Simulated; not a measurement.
C₄H₄BN₃

```
atom    x (Å)    y (Å)    z (Å)
   C  -0.2883  -1.4725   1.8336
   C  -0.0093  -2.2960  -0.1285
   C   0.5373  -3.1256  -1.1523
   C  -1.0035  -1.3442  -0.2699
   B  -2.1198   0.2303   1.3924
   N  -1.1975  -0.7982   0.9987
   N   0.4269  -2.3612   1.2019
   N   0.9746  -3.7998  -2.0077
   H  -2.1263   0.5605   2.5567
   H  -2.8384   0.7118   0.5465
   H  -0.2284  -1.2347   2.9041
   H  -1.5789  -1.0122  -1.1392
```

Geometry: PBE-D3(BJ)/def2-SVP.

All numbers below come from an electronic-structure code, isolated molecule in a Gaussian basis; Kohn-Sham density functional theory, functional PBE0.

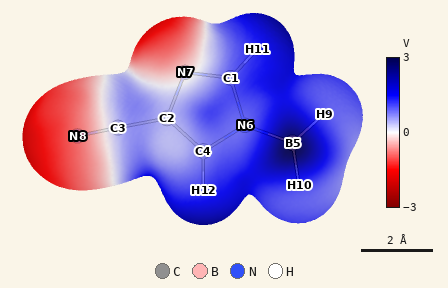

Figure 1. The molecular electrostatic potential painted on the density surface at 0.004 e/bohr³, seen across its widest extent; red is negative and blue positive.

Where is the surface potential most negative and most positive?

The most negative region (about −2.0 V) lies over N8, the most positive (about +2.9 V) over B5. N8 is a likely acceptor of a hydrogen bond.

How polar is the molecule by this calculation?

Its dipole moment is 5.88 D.

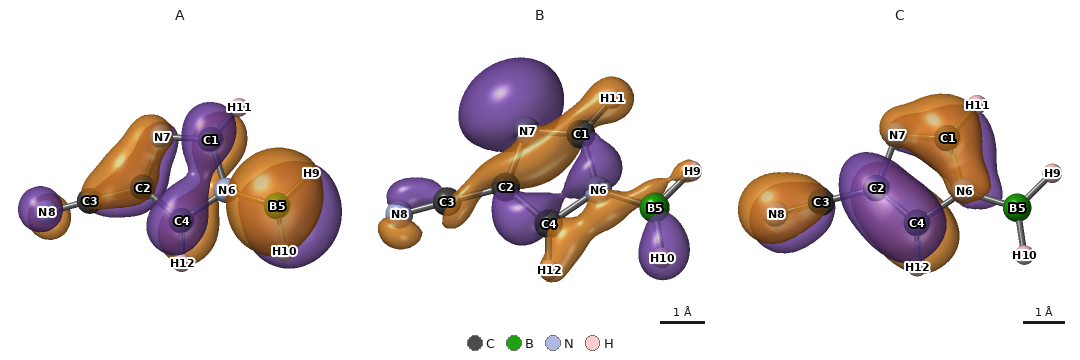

Figure 2. Three frontier orbitals at ±0.08 Å⁻³ᐟ² (orange and purple are the two phases), in no order.

Order the three orbitals by energy and name them.

B is the HOMO−1 (−9.03 eV). By Hirshfeld shares it lies mainly on N7 (about 65 %), C2 (about 10 %) and C1 (about 5 %); it is symmetric in the molecular plane (an in-plane orbital: σ, lone-pair or in-plane π type). C is the HOMO (−7.81 eV). By Hirshfeld shares it lies mainly on C4 (about 25 %), C2 (about 20 %), C1 (about 15 %), N8 (about 15 %) and C3 (about 5 %); it changes sign across the molecular plane (π type); π-bonding across C2–C4. A is the LUMO (−2.56 eV). Its weight (Hirshfeld) is mainly on B5 (about 45 %), C4 (about 10 %), C1 (about 10 %), C2 (about 5 %) and N6 (about 5 %); it changes sign across the molecular plane (π type); π-antibonding (a node) across C2–C4.

What is the HOMO–LUMO gap?

5.25 eV between the orbital energies.

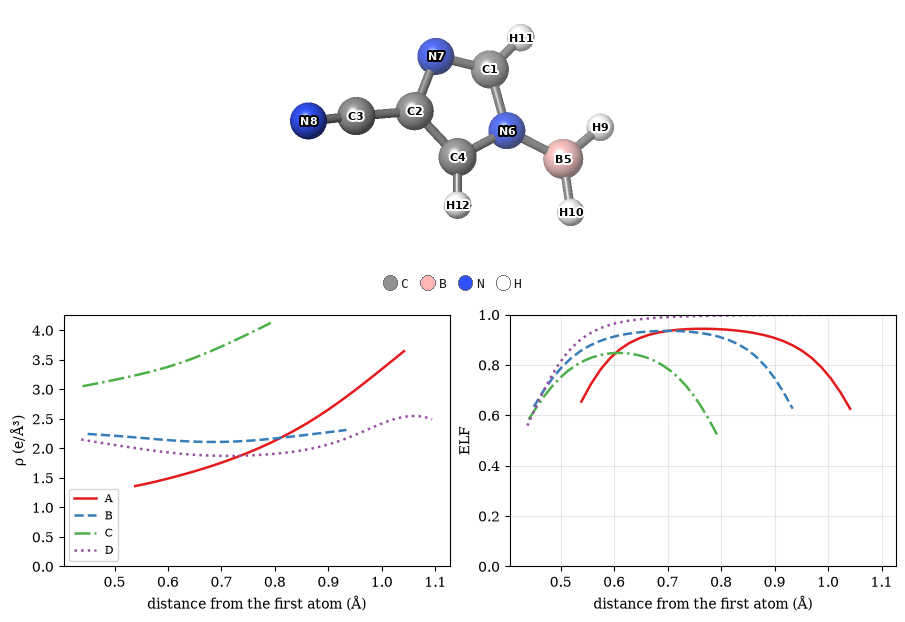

Figure 3. Total electron density and ELF along straight lines between neighbouring atoms. The curves leave out the atomic cores. The structure is drawn too.

Which curve belongs to which contact (B–N, C–C, C–H and C–N)? The first atom named is at distance zero.

Curve A: B–N (1.44 Å): ρ at the midpoint is about 1.8 e/Å³; the ELF peaks at about 0.95 between the atoms: a polar covalent bond. Curve B: C–C (1.38 Å): ρ is about 2.1 e/Å³ halfway; the ELF peaks at about 0.95 between the atoms: localised, covalent bonding. Curve C: C–N (1.17 Å): ρ at the midpoint is about 3.3 e/Å³; the ELF peaks at about 0.85 between the atoms (a short, multiple covalent bond). Curve D: C–H (1.09 Å): ρ at the midpoint is about 2 e/Å³; the ELF climbs to about 1 towards the hydrogen, as it does in any bond to H; a covalent bond by its length.

Timing: the run behind this (12 atoms in its input) took 6.6 s of wall time on 2 threads of Intel Xeon at 2.7 GHz. Launch command: `dft run input.yaml --threads 2 --pin off --max-ram 5220MiB --events-out events.jsonl --progress --plain --runs-dir runs`. The host was shared, so the time is rough. The program was a development build.
